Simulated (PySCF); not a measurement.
# BH2F− (doublet): open-shell or spin-flip excitations

Wanted: open-shell or spin-flip excitations for BH2F− (doublet) (`[BH2-]F`).

Programs: PySCF 2.14.0, with routines of our own; each step states its level. All values are computed. Atoms count from 0.

### Step 1. The system as given

4 atoms, charge -1, multiplicity 2; geometry from: GFN2-xTB.

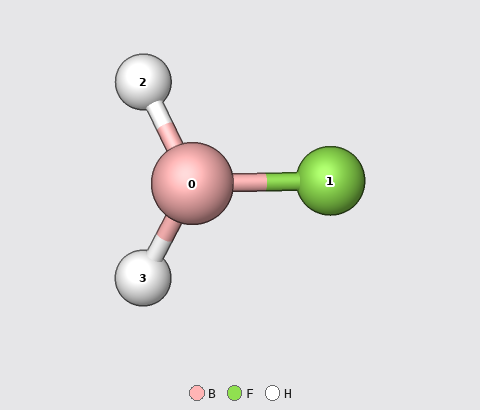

The starting geometry (boron pink, fluorine green, hydrogen white).

### Step 2. Open-shell or spin-flip excitations: unrestricted TDDFT CAM-B3LYP/def2-SVPD in tetrahydrofuran

The job: settings as JSON, then the geometry in Å.

```
{"job": {"kind": "uabs", "xc": "CAM-B3LYP", "basis": "def2-SVPD", "nstates": 10, "tda": false, "solvent": "tetrahydrofuran", "pol": false}, "charge": -1, "multiplicity": 2}
B     -0.085774     0.023575     0.313624
F      1.298162    -0.362596    -0.111208
H     -0.320252     1.168740    -0.105164
H     -0.881902    -0.824947    -0.120106
```

With the program's defaults for keys left out, this is: unrestricted TDDFT CAM-B3LYP/def2-SVPD, vertical, IEF-PCM tetrahydrofuran (non-equilibrium linear response), core orbitals frozen in the response.

Command:

```sh
$ OMP_NUM_THREADS=1 python excited_run.py task.json out
```

One launch serves the whole session: the jobs run in the order shown.

Log:

```text
coarse grid: 3416 points
cycle   1  E = -125.7778653072  dE = -2.788e-01  |g| = 3.589e-01  |ddm| = 1.378e+00
cycle   2  E = -125.7522428352  dE =  2.562e-02  |g| = 5.128e-01  |ddm| = 8.023e-01
cycle   3  E = -125.8342320593  dE = -8.199e-02  |g| = 2.416e-02  |ddm| = 3.120e-01
cycle   4  E = -125.8347526844  dE = -5.206e-04  |g| = 1.061e-02  |ddm| = 5.754e-02
cycle   5  E = -125.8348610780  dE = -1.084e-04  |g| = 2.310e-03  |ddm| = 3.590e-02
cycle   6  E = -125.8348710853  dE = -1.001e-05  |g| = 7.578e-04  |ddm| = 8.858e-03
cycle   7  E = -125.8348725192  dE = -1.434e-06  |g| = 1.738e-04  |ddm| = 5.621e-03
final grid: 33560 points
cycle   8  E = -125.8514412238  dE = -1.806e-05  |g| = 1.246e-03  |ddm| = 1.221e-02
cycle   9  E = -125.8514412937  dE = -6.996e-08  |g| = 1.425e-03  |ddm| = 2.838e-03
cycle  10  E = -125.8514419212  dE = -6.275e-07  |g| = 1.617e-04  |ddm| = 8.611e-04
cycle  11  E = -125.8514419455  dE = -2.431e-08  |g| = 5.014e-05  |ddm| = 6.599e-04
cycle  12  E = -125.8514419509  dE = -5.353e-09  |g| = 2.335e-05  |ddm| = 5.894e-04
cycle  13  E = -125.8514419524  dE = -1.489e-09  |g| = 6.689e-06  |ddm| = 3.544e-04
cycle  14  E = -125.8514419526  dE = -1.935e-10  |g| = 1.533e-06  |ddm| = 1.783e-04
converged SCF energy = -125.8514419526

<S^2> of the reference = 0.7518 (exact 0.7500)

Excitations
state   eV       nm        f      <S^2>   main configurations
  1   3.2115    386.1   0.04997   0.759   Ha->La 0.96
  2   4.1534    298.5   0.03070   0.758   Ha->L+1a 0.91
  3   5.2679    235.4   0.03006   0.775   Hb->Lb 0.53, Ha->L+3a 0.25, Hb->L+1b 0.17
  4   5.4021    229.5   0.09982   0.768   Ha->L+3a 0.71, Hb->Lb 0.18
  5   5.6049    221.2   0.03573   0.765   Ha->L+4a 0.64, Ha->L+2a 0.33
  6   5.8108    213.4   0.00037   0.766   Ha->L+5a 0.93
  7   6.0657    204.4   0.06356   0.768   Ha->L+2a 0.59, Ha->L+4a 0.34
  8   6.5365    189.7   0.08186   0.770   Ha->L+6a 0.94
  9   6.8917    179.9   0.00068   2.653   Hb->L+1b 0.41, H-1a->La 0.35, Hb->Lb 0.14
 10   6.9761    177.7   0.01308   0.815   Ha->L+7a 0.91
```

Wall time 3.2 s (1 thread of Arm Neoverse V1, shared host); peak memory 0.27 GiB.

Key values:

```csv
quantity,value
⟨S²⟩,0.752
```

Löwdin spin populations:

```csv
atom,value (e)
B0,0.69
F1,0.13
H2,0.09
H3,0.09
```

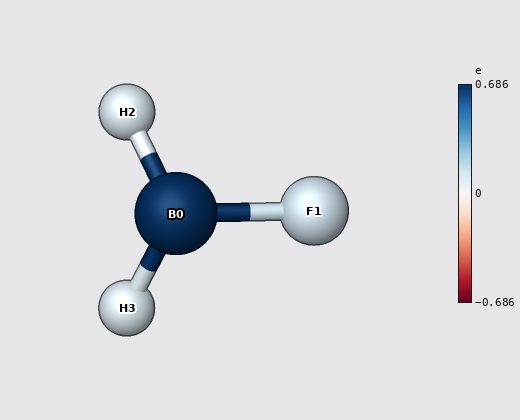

Löwdin spin populations, as colours on the atoms.

With diffuse functions Löwdin's scheme smears the spin, so small populations can have the wrong sign.

### Step 3. Open-shell or spin-flip excitations: unrestricted TDDFT CAM-B3LYP/def2-SVPD

The job: settings as JSON, then the geometry in Å.

```
{"job": {"kind": "uabs", "xc": "CAM-B3LYP", "basis": "def2-SVPD", "nstates": 10, "tda": false}, "charge": -1, "multiplicity": 2}
B     -0.085774     0.023575     0.313624
F      1.298162    -0.362596    -0.111208
H     -0.320252     1.168740    -0.105164
H     -0.881902    -0.824947    -0.120106
```

Level: unrestricted TDDFT CAM-B3LYP/def2-SVPD, vertical, gas phase, core orbitals frozen in the response.

Log:

```text
coarse grid: 3416 points
cycle   1  E = -125.6866511500  dE = -1.877e-01  |g| = 3.624e-01  |ddm| = 1.368e+00
cycle   2  E = -125.6565225374  dE =  3.013e-02  |g| = 5.350e-01  |ddm| = 1.634e+00
cycle   3  E = -125.7473320407  dE = -9.081e-02  |g| = 2.652e-02  |ddm| = 3.820e-01
cycle   4  E = -125.7479277887  dE = -5.957e-04  |g| = 1.178e-02  |ddm| = 1.005e-01
cycle   5  E = -125.7480650726  dE = -1.373e-04  |g| = 2.596e-03  |ddm| = 1.519e-01
cycle   6  E = -125.7480799717  dE = -1.490e-05  |g| = 8.550e-04  |ddm| = 5.635e-02
cycle   7  E = -125.7480827926  dE = -2.821e-06  |g| = 2.432e-04  |ddm| = 3.625e-02
final grid: 33560 points
cycle   8  E = -125.7646588692  dE = -1.825e-05  |g| = 1.275e-03  |ddm| = 1.467e-02
cycle   9  E = -125.7646589763  dE = -1.071e-07  |g| = 1.489e-03  |ddm| = 8.001e-03
cycle  10  E = -125.7646596799  dE = -7.036e-07  |g| = 1.752e-04  |ddm| = 1.237e-03
cycle  11  E = -125.7646597208  dE = -4.088e-08  |g| = 6.114e-05  |ddm| = 2.626e-03
cycle  12  E = -125.7646597325  dE = -1.168e-08  |g| = 3.147e-05  |ddm| = 2.306e-03
cycle  13  E = -125.7646597365  dE = -4.018e-09  |g| = 9.057e-06  |ddm| = 1.601e-03
cycle  14  E = -125.7646597370  dE = -5.570e-10  |g| = 2.142e-06  |ddm| = 7.892e-04
converged SCF energy = -125.7646597370

Static polarisability (au): isotropic 37.649, principal 35.144 36.816 40.987

<S^2> of the reference = 0.7519 (exact 0.7500)

Excitations
state   eV       nm        f      <S^2>   main configurations
  1   2.4236    511.6   0.03281   0.758   Ha->La 0.98
  2   3.8335    323.4   0.02867   0.758   Ha->L+1a 0.82, Ha->L+2a 0.16
  3   4.9604    249.9   0.09308   0.761   Ha->L+3a 0.91
  4   5.1034    242.9   0.00447   0.766   Ha->L+2a 0.49, Ha->L+4a 0.41
  5   5.1467    240.9   0.01460   0.775   Ha->L+5a 0.75, Hb->Lb 0.13, Hb->L+1b 0.09
  6   5.2905    234.4   0.00373   0.797   Hb->Lb 0.40, Hb->L+1b 0.27, Ha->L+5a 0.24
  7   5.3651    231.1   0.07330   0.764   Ha->L+4a 0.57, Ha->L+2a 0.33, Ha->L+1a 0.09
  8   5.9165    209.6   0.07111   0.769   Ha->L+6a 0.96
  9   6.1628    201.2   0.00019   2.711   H-1a->La 0.45, Hb->L+1b 0.28, Hb->Lb 0.23
 10   6.4238    193.0   0.04149   0.760   H-1a->La 0.50, Hb->L+1b 0.29, Hb->Lb 0.17
```

Wall time 3.3 s (1 thread of Arm Neoverse V1, shared host); peak memory 0.28 GiB.

Warnings kept with the result: the highest occupied orbital has positive energy: the anion is not bound at this level.

Key values:

```csv
quantity,value
⟨S²⟩,0.752
```

### Step 4. Open-shell or spin-flip excitations: unrestricted TDA BP86/def2-SVPD

The job: settings as JSON, then the geometry in Å.

```
{"job": {"kind": "uabs", "xc": "BP86", "basis": "def2-SVPD", "nstates": 4, "tda": true, "scf": {"damp": 0.9, "max_cycle": 69}}, "charge": -1, "multiplicity": 2}
B     -0.111506     0.030648     0.407711
F      1.687611    -0.471375    -0.144570
H     -0.416328     1.519362    -0.136713
H     -1.146473    -1.072431    -0.156138
```

With the program's defaults for keys left out, this is: unrestricted TDA BP86/def2-SVPD, vertical, gas phase, core orbitals frozen in the response.

Log:

```text
damping 0.90 in the first 6 cycles
final grid: 33560 points
cycle   1  E = -125.6108994678  dE = -3.014e-01  |g| = 4.715e-01  |ddm| = 1.027e+00
cycle   2  E = -125.6576378842  dE = -4.674e-02  |g| = 3.307e-01  |ddm| = 1.009e-01
cycle   3  E = -125.6830219494  dE = -2.538e-02  |g| = 2.254e-01  |ddm| = 7.717e-02
cycle   4  E = -125.6960457939  dE = -1.302e-02  |g| = 1.515e-01  |ddm| = 5.823e-02
cycle   5  E = -125.7025490105  dE = -6.503e-03  |g| = 1.027e-01  |ddm| = 4.445e-02
cycle   6  E = -125.6679155370  dE =  3.463e-02  |g| = 3.401e-01  |ddm| = 4.176e-01
cycle   7  E = -125.4854927223  dE =  1.824e-01  |g| = 7.772e-01  |ddm| = 6.297e-01
cycle   8  E = -125.7108506235  dE = -2.254e-01  |g| = 3.174e-02  |ddm| = 4.287e-01
cycle   9  E = -125.7112330771  dE = -3.825e-04  |g| = 1.632e-02  |ddm| = 4.930e-02
cycle  10  E = -125.7114608149  dE = -2.277e-04  |g| = 6.224e-03  |ddm| = 2.247e-02
cycle  11  E = -125.7114781694  dE = -1.735e-05  |g| = 5.817e-04  |ddm| = 4.237e-03
cycle  12  E = -125.7114783404  dE = -1.710e-07  |g| = 1.107e-04  |ddm| = 7.416e-04
cycle  13  E = -125.7114783555  dE = -1.506e-08  |g| = 3.111e-05  |ddm| = 2.753e-04
cycle  14  E = -125.7114783568  dE = -1.365e-09  |g| = 9.014e-06  |ddm| = 8.190e-05
cycle  15  E = -125.7114783570  dE = -1.323e-10  |g| = 2.788e-06  |ddm| = 2.583e-05
converged SCF energy = -125.7114783570

Static polarisability (au): isotropic 47.884, principal 40.293 50.339 53.020

<S^2> of the reference = 0.7524 (exact 0.7500)

Excitations
state   eV       nm        f      <S^2>   main configurations
  1   2.9910    414.5   0.01024   0.781   Ha->La 0.99
  2   3.4637    358.0   0.03552   0.769   Ha->L+1a 0.98
  3   4.1076    301.8   0.00516   0.861   Hb->Lb 0.95
  4   4.6819    264.8   0.06391   0.863   Ha->L+2a 0.90
```

Run time: 2.8 s. Hardware: 1 thread of Arm Neoverse V1, shared host; peak memory 0.28 GiB.

It converged, yet the result is unsound: all coordinates were scaled by 1.3.

### Step 5. Outcome

```
                                                                                                                 quantity                               value
lowest and brightest state of nearly pure spin, of 10 (step 2, unrestricted TDDFT CAM-B3LYP/def2-SVPD in tetrahydrofuran)         3.21 eV; 5.40 eV, f = 0.100
                   lowest and brightest state of nearly pure spin, of 10 (step 3, unrestricted TDDFT CAM-B3LYP/def2-SVPD)         2.42 eV; 4.96 eV, f = 0.093
                                                                                                                     runs  0 failed, 1 ended on unsound input
```

What this shows: States whose ⟨S²⟩ lies well above the reference's are mixtures of spin states, an artefact of the unrestricted response, and are left out of the summary. For an anion in the gas phase, states above the energy of detachment are held by the basis alone, so excitations and responses hang on it. The lowest state of nearly pure spin runs from 2.42 to 3.21 eV over the runs.
